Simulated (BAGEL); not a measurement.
# C2H2Cl2Si (SMILES C#C[SiH](Cl)Cl) at HF/6-31G(d) (density fitting with qzvpp-jkfit, spherical functions)

What is the vertical singlet–triplet gap of C2H2Cl2Si at HF/6-31G* (density fitting with qzvpp-jkfit, spherical functions)? 

Program for the calculation: BAGEL 1.2.2.

2 further runs of the same task are left out: 2 that didn't finish.

## Step 1: Starting point

C2H2Cl2Si: 7 atoms, total charge 0, spin state singlet. As SMILES, `C#C[SiH](Cl)Cl`. Geometry: relaxed at PBE0-D4/def2-TZVP.

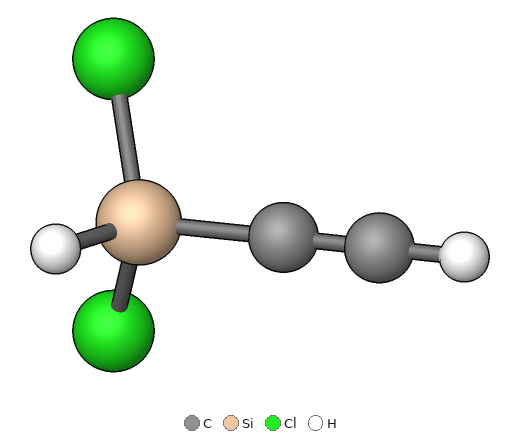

Viewed from a chosen angle; carbon grey, silicon light orange, chlorine green, hydrogen white.

## Step 2: A single-point energy at HF/6-31G(d) (density fitting with qzvpp-jkfit, spherical functions)

Input file input.json:

```json
{ "bagel": [

{
  "title": "molecule",
  "basis": "6-31gs.json",
  "df_basis": "qzvpp-jkfit",
  "angstrom": true,
  "geometry": [
    { "atom": "C", "xyz": [    0.222100,   -0.669300,    1.881600 ] },
    { "atom": "C", "xyz": [    0.127700,   -0.285200,    0.743200 ] },
    { "atom": "Si", "xyz": [    0.012700,    0.282700,   -0.968900 ] },
    { "atom": "Cl", "xyz": [   -1.510600,   -0.698400,   -1.899200 ] },
    { "atom": "Cl", "xyz": [   -0.353700,    2.286200,   -0.986900 ] },
    { "atom": "H", "xyz": [    0.302500,   -1.008200,    2.889500 ] },
    { "atom": "H", "xyz": [    1.260700,    0.024000,   -1.705100 ] }
  ]
},
{ "title": "hf" },
{ "title": "print", "file": "orbitals.molden", "orbitals": true }

]}
```

The basis set 6-31G* is read from a file made from the Basis Set Exchange's data (not shown).

Started as:

```sh
$ BAGEL_NUM_THREADS=1 BAGEL input.json > input.out
```

Output:

```text
* using 1 threads per process

  ===============================================================
  ===============================================================

  *** Geometry ***

  { "atom" : "C", "xyz" : [      0.419708,     -1.264794,      3.555709 ] },
  { "atom" : "C", "xyz" : [      0.241318,     -0.538950,      1.404444 ] },
  { "atom" : "Si", "xyz" : [      0.024000,      0.534226,     -1.830956 ] },
  { "atom" : "Cl", "xyz" : [     -2.854620,     -1.319785,     -3.588968 ] },
  { "atom" : "Cl", "xyz" : [     -0.668396,      4.320292,     -1.864971 ] },
  { "atom" : "H", "xyz" : [      0.571642,     -1.905222,      5.460364 ] },
  { "atom" : "H", "xyz" : [      2.382378,      0.045353,     -3.222172 ] },

  Number of auxiliary basis functions:      570

  Since a DF basis is specified, we compute 2- and 3-index integrals:
    o Being stored without compression. Storage requirement is 0.034 GB

  Number of basis functions:       86
  Number of electrons      :       62

    * METHOD: MOLECULE                             0.35

  *** RHF ***

  === Nuclear Repulsion ===
   308.2632015672

      * DIIS with orbital gradients will be used.

  === RHF iteration (6-31gs.json) ===
      0      -1284.70875302          0.01274146           0.13
      1      -1284.80729541          0.00545887           0.13
      2      -1284.82421620          0.00158022           0.13
      3      -1284.82554470          0.00076798           0.13
      4      -1284.82585389          0.00006293           0.13
      5      -1284.82585863          0.00001844           0.13
      6      -1284.82585912          0.00000659           0.13
      7      -1284.82585919          0.00000170           0.13
      8      -1284.82585919          0.00000079           0.13
      9      -1284.82585919          0.00000052           0.13
     10      -1284.82585919          0.00000029           0.13
     11      -1284.82585919          0.00000012           0.13
     12      -1284.82585919          0.00000003           0.13
     13      -1284.82585919          0.00000001           0.13
    * SCF iteration converged.

    * Permanent dipole moment:
           (   -0.581633,     0.449037,    -0.731987) a.u.

    * METHOD: HF                                   2.06

    * METHOD: PRINT                                0.01

  ===============================================================
```

Wall time 2.6 s (1 thread of Arm Neoverse V2, shared host); peak memory 0.15 GiB.

## Step 3: The triplet, same level

Input file calc.json:

```json
{ "bagel": [

{
  "title": "molecule",
  "basis": "6-31gs.json",
  "df_basis": "qzvpp-jkfit",
  "angstrom": true,
  "geometry": [
    { "atom": "C", "xyz": [    0.222100,   -0.669300,    1.881600 ] },
    { "atom": "C", "xyz": [    0.127700,   -0.285200,    0.743200 ] },
    { "atom": "Si", "xyz": [    0.012700,    0.282700,   -0.968900 ] },
    { "atom": "Cl", "xyz": [   -1.510600,   -0.698400,   -1.899200 ] },
    { "atom": "Cl", "xyz": [   -0.353700,    2.286200,   -0.986900 ] },
    { "atom": "H", "xyz": [    0.302500,   -1.008200,    2.889500 ] },
    { "atom": "H", "xyz": [    1.260700,    0.024000,   -1.705100 ] }
  ]
},
{ "title": "uhf", "nopen": 2 },
{ "title": "print", "file": "orbitals.molden", "orbitals": true }

]}
```

The basis set 6-31G* is read from a file made from the Basis Set Exchange's data (not shown).

Started as:

```sh
$ BAGEL_NUM_THREADS=1 BAGEL calc.json > calc.out
```

Output:

```text
* using 1 threads per process

  ===============================================================
  ===============================================================

  *** Geometry ***

  { "atom" : "C", "xyz" : [      0.419708,     -1.264794,      3.555709 ] },
  { "atom" : "C", "xyz" : [      0.241318,     -0.538950,      1.404444 ] },
  { "atom" : "Si", "xyz" : [      0.024000,      0.534226,     -1.830956 ] },
  { "atom" : "Cl", "xyz" : [     -2.854620,     -1.319785,     -3.588968 ] },
  { "atom" : "Cl", "xyz" : [     -0.668396,      4.320292,     -1.864971 ] },
  { "atom" : "H", "xyz" : [      0.571642,     -1.905222,      5.460364 ] },
  { "atom" : "H", "xyz" : [      2.382378,      0.045353,     -3.222172 ] },

  Number of auxiliary basis functions:      570

  Since a DF basis is specified, we compute 2- and 3-index integrals:
    o Being stored without compression. Storage requirement is 0.034 GB

  Number of basis functions:       86
  Number of electrons      :       62

    * METHOD: MOLECULE                             0.35

  *** Open-shell HF ***

  === Nuclear Repulsion ===
   308.2632015672

      * DIIS with orbital gradients will be used.

  === UHF iteration (6-31gs.json) ===
      0      -1284.40730452          0.02729886           0.26
      1      -1284.55240305          0.01732362           0.26
      2      -1284.61271754          0.00881857           0.26
      3      -1284.62963806          0.00214792           0.26
      4      -1284.63489463          0.00096547           0.26
      5      -1284.63590135          0.00054291           0.26
      6      -1284.63629233          0.00027292           0.26
      7      -1284.63641929          0.00010170           0.26
      8      -1284.63643513          0.00004233           0.26
      9      -1284.63643808          0.00002814           0.26
     10      -1284.63643982          0.00002592           0.26
     11      -1284.63644076          0.00002784           0.26
     12      -1284.63643854          0.00001915           0.26
     13      -1284.63643761          0.00001217           0.26
     14      -1284.63643752          0.00000796           0.26
     15      -1284.63643755          0.00000507           0.26
     16      -1284.63643760          0.00000252           0.26
     17      -1284.63643761          0.00000148           0.26
     18      -1284.63643762          0.00000091           0.26
     19      -1284.63643762          0.00000072           0.26
     20      -1284.63643762          0.00000072           0.26
     21      -1284.63643762          0.00000072           0.26
     22      -1284.63643762          0.00000073           0.26
     23      -1284.63643762          0.00000073           0.26
     24      -1284.63643762          0.00000062           0.26
     25      -1284.63643762          0.00000023           0.26
     26      -1284.63643762          0.00000012           0.26
     27      -1284.63643762          0.00000006           0.26
     28      -1284.63643762          0.00000003           0.26
     29      -1284.63643762          0.00000003           0.26
     30      -1284.63643762          0.00000002           0.26
     31      -1284.63643762          0.00000002           0.26
     32      -1284.63643762          0.00000002           0.26
     33      -1284.63643762          0.00000002           0.26
     34      -1284.63643762          0.00000002           0.26
     35      -1284.63643762          0.00000002           0.26
     36      -1284.63643762          0.00000002           0.26
     37      -1284.63643762          0.00000002           0.26
     38      -1284.63643762          0.00000002           0.26
     39      -1284.63643762          0.00000002           0.26
     40      -1284.63643762          0.00000002           0.25
     41      -1284.63643762          0.00000002           0.26
     42      -1284.63643762          0.00000002           0.26
     43      -1284.63643762          0.00000002           0.26
     44      -1284.63643762          0.00000002           0.26
     45      -1284.63643762          0.00000002           0.26
     46      -1284.63643762          0.00000002           0.26
     47      -1284.63643762          0.00000002           0.26
     48      -1284.63643762          0.00000002           0.26
     49      -1284.63643762          0.00000001           0.26
     50      -1284.63643762          0.00000001           0.26
    * SCF iteration converged.

    * S^2 (UHF) is 2.0172

    * Permanent dipole moment:
           (   -0.657357,     0.598319,    -1.124059) a.u.

    * METHOD: UHF                                 13.50

    * METHOD: PRINT                                0.01

  ===============================================================
```

Run time: 14 s. Hardware: 1 thread of Arm Neoverse V2, shared host; peak memory 0.15 GiB.

## Step 4: Outcome

At HF/6-31G* (density fitting with qzvpp-jkfit, spherical functions):

| quantity | value |
| --- | --- |
| singlet: total energy | -1284.82586 Eh |
| singlet: dipole moment | 2.64 D |
| singlet: HOMO energy | -11.51 eV |
| singlet: LUMO energy | 2.91 eV |
| singlet: HOMO–LUMO gap | 14.42 eV |
| triplet: total energy | -1284.63644 Eh |
| triplet: dipole moment | 3.64 D |
| triplet: ⟨S²⟩ | 2.017 |
| vertical energy of the triplet above the singlet | 5.154 eV |

At this shape the triplet lies 5.15 eV (497 kJ/mol) above the singlet.
